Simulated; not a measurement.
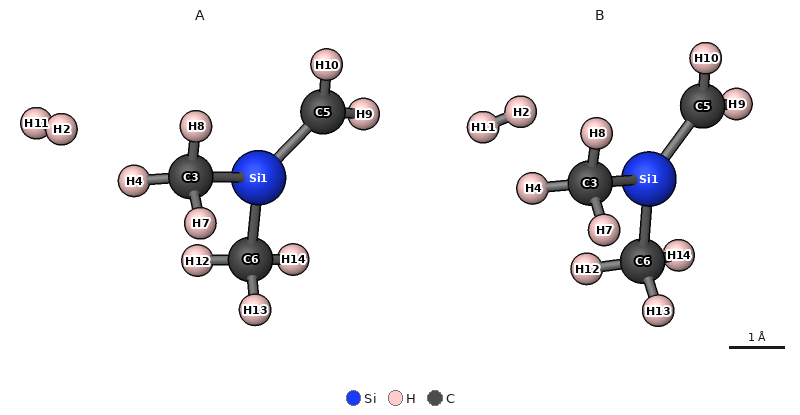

Two geometries of C3H10Si (started from a transition state, displaced along its imaginary mode), drawn at one scale. One is the start of a relaxation, the other its converged end. A ball-and-stick model, seen from a free direction.

All numbers below come from RKS PBE0-D4/def2-TZVP. Set-up: force threshold 0.005 eV/Å; at most 200 steps.

Which one is relaxed?

Structure B is the relaxed one. The largest move after the best rigid fit is that of H2, 1.17 Å. Largest moves by element: H 1.17 Å, C 0.41 Å, Si 0.18 Å. Near-neighbour distances that change, for instance: H2–H11 0.674 → 0.748 Å, C3–H4 1.106 → 1.094 Å, C3–H7 1.103 → 1.093 Å. After 21 accepted moves (23 points after the start) the energy has fallen by 3.32 kcal/mol. Largest force component: 3.2 eV/Å at the start, 0.003 eV/Å at the end. The line search rejected the trial steps at points 4, 6 of the run, counted from 0.

Limits of the set-up: the start holds two separate molecules, 2.8 Å apart at their closest, whose relative position is a soft coordinate.

Timing: the PBE0-D4/def2-TZVP run behind this (14 atoms in its input) took 50 s of wall time on 4 threads of Arm Neoverse V2. Command: `dft run in.yaml --threads 4 --pin off --events-out ev --progress --plain --max-ram 9574MiB`. The host was shared with other jobs. The program was a development build.
